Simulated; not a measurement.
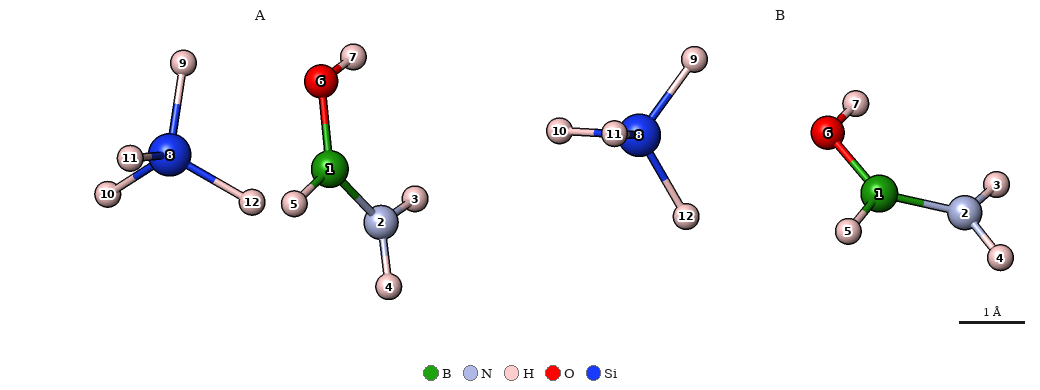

Two geometries of BSiNH$_{8}$O, drawn at one scale. One is the start of a relaxation, the other its converged end. The picture is a ball-and-stick view, seen from a free direction.

All numbers below come from RKS B3LYP/6-31G* in the program. Settings: no spin polarisation; force threshold 0.03 eV/Å; at most 50 steps.

**Which one is relaxed?**

Structure B is the relaxed one. The run was meant to prepare an end point of a later path (reaction) calculation, from a guessed geometry; whether the relaxed structure still is that end point isn't judged here. H4 moves most after the best rigid fit: 1.76 Å. Largest moves by element: H 1.76 Å, N 1.16 Å, O 0.93 Å, Si 0.88 Å, B 0.60 Å. Some distances before and after: B1–N2 1.478 → 1.410 Å, Si8–H12 1.469 → 1.485 Å, B1–O6 1.366 → 1.377 Å. Over 27 accepted moves (30 points after the start) the energy falls by 0.394 eV. Largest force component: 2.1 eV/Å at the start, 0.009 eV/Å at the end. The line search rejected the trial steps at points 12, 22, 25 of the run, counted from 0. The forces were under the threshold at step 10 (counted from 0), but the run went on from there.

Limits of the set-up: the start holds two separate molecules, 2.3 Å apart at their closest, whose relative position is a soft coordinate and is computed without a dispersion correction.

Cost: the B3LYP/6-31G* relaxation behind this (12 atoms in its input) took 1.9 min on one thread of Arm Neoverse V2, with a peak memory of 0.16 GiB. Launch command: `dft run input.yaml --threads 1 --pin off --max-ram 2048MiB --backend cpu --events-out ev --progress --plain --runs-dir out`. The host was shared, so the time is rough. The program was a development build.
